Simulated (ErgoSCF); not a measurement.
# One shape, several levels: BH2 (boron dihydride)

Aim: a comparison of 6 runs (UHF/STO-3G, UHF/3-21G, UHF/6-31G**, UHF/def2-SVP, UHF/def2-SVPD, UB3LYP/6-31G*) of BH2 (boron dihydride). 

The results are computed with ErgoSCF 3.8.

6 further runs of the same task are left out: 4 that didn't finish, 2 set aside as unsound or not needed.

## 1. The structure to begin with

The species is BH2 (3 atoms), meant as a doublet with charge 0. SMILES: `[BH2]`. Geometry: relaxed at GFN2-xTB.

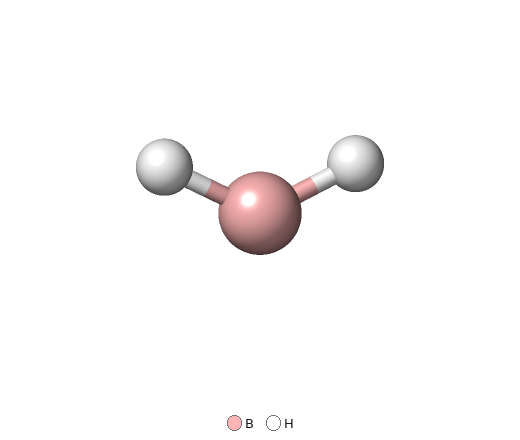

Viewed from a chosen angle; boron pink, hydrogen white.

## 2. The energy at UHF/STO-3G (run 1)

Input file job.ego:

```
# HF on BH2
set_nthreads(1)
molecule_inline
B    0.49669561  -0.31412917   0.24309437
H    0.52916111   1.86198495   0.49318072
H   -1.02585672  -1.54785577  -0.73629399
EOF
spin_polarization = 1
scf.max_number_of_iterations = 120
scf.use_diagonalization = 1
tmpdir = "."
scf.output_mulliken_pop = 1
basis = "STO-3G"
run "HF"
```

The basis set STO-3G is read from a file made from the Basis Set Exchange's data (not shown).

Run with:

```console
$ ergo < job.ego
```

Standard output:

```text
[...]
INSC SCF_general constructor, number of basis functions: 7
[...]
INSC Energy   1 =        -17.53666070045
[...]
INDE E_LUMO =          0.29210399725
[...]
INSC Energy  10 =        -25.40985704682  ( diff     -0.000000000001794 )
[...]
RESC CONVERGED after  10 iterations.
RESC FINAL ENERGY:        -25.40985704682
RESC FINAL <S2> =          0.75170481773
[...]
INSC SCF: dipole_moment_x [atomic units] =       0.04332729
INSC SCF: dipole_moment_y [atomic units] =      -0.02739647
INSC SCF: dipole_moment_z [atomic units] =       0.02120650
[...]
```

It took 0.34 s on 1 thread of Arm Neoverse V2, shared host.

## 3. The energy at UHF/3-21G (run 2)

Input file job.ego:

```
set_nthreads("env")
molecule_inline Angstrom
B        0.262840      -0.166230       0.128640
H        0.280020       0.985320       0.260980
H       -0.542860      -0.819090      -0.389630
EOF
scf.use_diagonalization = 1
scf.output_mulliken_pop = 1
charge = 0
spin_polarization = 1
scf.max_number_of_iterations = 120
tmpdir = "."
basis = "3-21G"
run "HF"
```

The basis set 3-21G is read from a file made from the Basis Set Exchange's data (not shown).

Run with:

```console
$ ergo job.ego
```

Standard output:

```text
[...]
INSC SCF_general constructor, number of basis functions: 13
[...]
INSC Energy   1 =        -12.47930114101
[...]
INDE E_LUMO =          0.09747701079
[...]
INSC Energy  10 =        -25.60161417197  ( diff     -0.000000000116479 )
[...]
RESC CONVERGED after  10 iterations.
RESC FINAL ENERGY:        -25.60161417197
RESC FINAL <S2> =          0.75187292938
[...]
INSC SCF: dipole_moment_x [atomic units] =      -0.09594134
INSC SCF: dipole_moment_y [atomic units] =       0.06070462
INSC SCF: dipole_moment_z [atomic units] =      -0.04695418
[...]
```

It took 0.36 s on 1 thread of Arm Neoverse V2, shared host.

Runs 3 to 5 aren't shown in full; the table further down has their settings and results.

## 4. A single-point energy at UB3LYP/6-31G(d) (spherical functions) (run 6)

Input file molecule.xyz:

```xyz
3
BH2
B      0.262840    -0.166230     0.128640
H      0.280020     0.985320     0.260980
H     -0.542860    -0.819090    -0.389630
```

Input file job.ego:

```
# BH2, B3LYP-G
set_nthreads("env")
scf.max_number_of_iterations = 120
spin_polarization = 1
tmpdir = "."
scf.output_mulliken_pop = 1
scf.use_diagonalization = 1
XC.angint = 41
basis = "6-31G*"
XC.sparse_mode = 0
XC.radint = 1e-11
molecule "molecule.xyz"
run "B3LYP-G"
```

The basis set 6-31G* is read from a file made from the Basis Set Exchange's data (not shown).

Run with:

```console
$ ergo job.ego
```

Standard output:

```text
[...]
INDF Weighted mixed functional:
[...]
INSC Energy   1 =         -9.76874784155
[...]
INDE E_LUMO =         -0.05394382466
[...]
INSC Energy   9 =        -25.93310293801  ( diff     -0.000000000035765 )
[...]
RESC CONVERGED after   9 iterations.
RESC FINAL ENERGY:        -25.93310293801
RESC FINAL <S2> =          0.75089690167
[...]
INSC SCF: dipole_moment_x [atomic units] =      -0.11997437
INSC SCF: dipole_moment_y [atomic units] =       0.07590440
INSC SCF: dipole_moment_z [atomic units] =      -0.05871678
[...]
```

It took 0.98 s on 1 thread of Arm Neoverse V2, shared host.

## 5. The series

| run | level | integration grid | radint | energy (Eh) | dipole moment (D) | ⟨S²⟩ | wall time |
| --- | --- | --- | --- | --- | --- | --- | --- |
| 1 | UHF/STO-3G | – | – | -25.409857 | 0.14 | 0.752 | 0.34 s |
| 2 | UHF/3-21G | – | – | -25.601614 | 0.31 | 0.752 | 0.36 s |
| 3 | UHF/6-31G** (spherical functions) | – | – | -25.750938 | 0.27 | 0.752 | 0.9 s |
| 4 | UHF/def2-SVP | – | – | -25.729860 | 0.43 | 0.753 | 0.88 s |
| 5 | UHF/def2-SVPD | – | – | -25.730540 | 0.48 | 0.753 | 1.8 s |
| 6 | UB3LYP/6-31G* (spherical functions) | Turbo | 1e-11 | -25.933103 | 0.39 | 0.751 | 0.98 s |

## 6. Summary of results

| quantity | value |
| --- | --- |
| run 6: total energy | -25.93310 Eh |
| run 6: dipole moment | 0.39 D |
| run 6: ⟨S²⟩ | 0.751 |

**Reading.** The dipole moment (its size) runs from 0.14 D (UHF/STO-3G) to 0.48 D (UHF/def2-SVPD). The two dipoles point in opposite directions. In run 1 the basis is minimal, so the values are rough. All runs together took 5.2 s, the longest 1.8 s.
